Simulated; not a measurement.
**Cu3I: one candidate structure**

Aim: relax Cu3I from this start, ReO3 type (Pm-3m, No. 221), and see where it ends.

Computed with an electronic-structure code (DFT PBE, scalar-relativistic, plane waves, PAW, unless a step's input says otherwise).

2 further runs of the same task are left out: 2 that didn't finish.

### 1 The structure to begin with

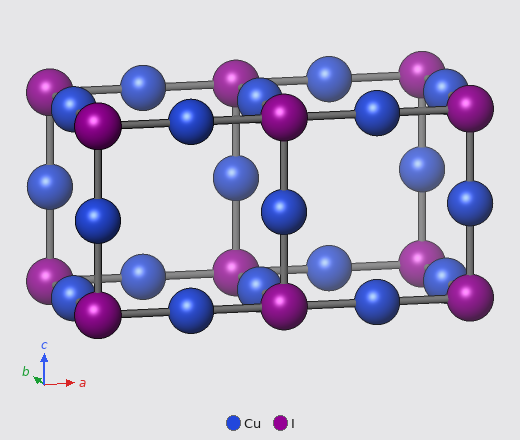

The starting structure, seen slightly off an axis (copper blue, iodine purple). 2×1×1 cells are drawn. Atoms on the faces are drawn again on the opposite ones.

Coordinates:

```cif
data_structure
_symmetry_space_group_name_H-M 'P 1'
_symmetry_Int_Tables_number 1
_cell_length_a 4.6741
_cell_length_b 4.6741
_cell_length_c 4.6741
_cell_angle_alpha 90.000
_cell_angle_beta 90.000
_cell_angle_gamma 90.000
_cell_volume 102.11
loop_
_atom_site_label
_atom_site_type_symbol
_atom_site_fract_x
_atom_site_fract_y
_atom_site_fract_z
_atom_site_occupancy
Cu1 Cu 0.50000 0.00000 0.00000 1
Cu2 Cu 0.00000 0.50000 0.00000 1
Cu3 Cu 0.00000 0.00000 0.50000 1
I1 I 0.00000 0.00000 0.00000 1
```

### 2 Quick check of gap, pressure and forces

Contents of input.yaml:

```yaml
crystal:
  lattice:
    - [4.6740796329, 0.0, 0.0]
    - [0.0, 4.6740796329, 0.0]
    - [0.0, 0.0, 4.6740796329]
  atoms:
    - { symbol: Cu, position: [0.5, 0.0, 0.0], spin: 1.0 }
    - { symbol: Cu, position: [0.0, 0.5, 0.0], spin: 1.0 }
    - { symbol: Cu, position: [0.0, 0.0, 0.5], spin: 1.0 }
    - { symbol: I, position: [0.0, 0.0, 0.0] }
basis:
  ecutwfc: 420
kpoints:
  mp_grid: { grid: [4, 4, 4] }
hamiltonian:
  xc: pbe
scf:
  occupations: { method: gaussian, width: 0.1 }
  lower_state_search: "off"
output:
  forces: true
  stress: true
  eigenvalues: true
  populations: true
magnetization:
  spin_polarized: true
```

On the command line:

```console
dft run input.yaml --threads 1 --pin off --max-ram 2560MiB --backend cpu --events-out ev --progress --plain --runs-dir out
```

Standard output, shortened:

```text
Warning: RAYON_NUM_THREADS=1 ignored (pool sized by the plan → 1); use --threads N
[...]
Pseudopotentials: kind: paw
Pseudopotential: Cu, paw, valence charge 19, recommended cutoff 420 eV (normal), Cu.paw
Pseudopotential: I, paw, valence charge 17, recommended cutoff 420 eV (normal), I.paw
Functional definition: PBE
[...]
Crystal: 4 atoms, lattice volume = 102.115 Å³
Basis set: ecut = 420 eV, 2007 PW (Γ), exchange–correlation on 64×64×64 points (8 copies of the dense FFT grid, shifted against one another)
Bands: 47, of which v1, the nominal top of the filled ones, is band 37 counted from 1 (36 counted from 0)
Symmetry: 48 space group operations
Space group: Pm-3m (ITA 221), of the structure as read, at distance tolerance 4.7e-5 Å
Magnetic group: BNS 221.92 (UNI 1594), of the structure as read, at distance tolerance 4.7e-5 Å
k-points: 10 of 64
[...]
WARN: the starting moments were not kept: the SCF closed with an absolute magnetisation of 2.7e-5 μB, where they sum to 3 μB in size (3 sites). That is at most 0.1 of that sum. Measured as dr2_m measures the in/out step, that magnetisation stands 2.0e-11 eV from none, at or under the [...]
Free energy (F): -27382.022843 eV
[...]
E sigma→0 (E₀):  -27382.017841 eV
Entropy (-TS):   -0.010003 eV (-2.501 meV/atom)
Fermi energy:    8.972462 eV
[...]
--- Forces (eV/Å), atoms counted from 1 ---
  atom   1  Cu     0.00000000    -0.00000000    -0.00000000
  atom   2  Cu     0.00000000     0.00000000     0.00000000
  atom   3  Cu     0.00000000     0.00000000     0.00000000
  atom   4  I     -0.00000000    -0.00000000    -0.00000000
[...]
--- Stress (GPa, compression-positive) ---
       13.913649       0.000000       0.000000
        0.000000      13.913649       0.000000
        0.000000       0.000000      13.913649
  P = ⅓ Tr σ = 13.9136 GPa (139.136 kbar)
--- Band table (eV; the first three rows and the last of 20) ---
[...]
--- Löwdin populations: 4 sites ---
  site symbol       q [e]    m [muB]
     0     Cu     18.8111     0.0000
     1     Cu     18.8111     0.0000
     2     Cu     18.8111     0.0000
     3      I     16.7653    -0.0000
  spilling = 0.010831 (of n_electrons = 74.000000)
```

Wall time 4.9 s (1 thread of Intel Xeon 6975P-C (Granite Rapids), shared host); peak memory 0.46 GiB.

Site by site:

```
atom  Löwdin electrons
 Cu1             18.81
 Cu2             18.81
 Cu3             18.81
  I4             16.77
```

The Löwdin counts miss 0.80 of the 74 electrons, which the atomic orbitals do not span, so they are no charges.

Read-out: pressure 13.9 GPa, largest force 0.00 eV/Å, gap on this mesh none (metal). With stress or forces this large, a rough relaxation on a coarse mesh goes ahead of the careful one.

[end of part 1 of 3]
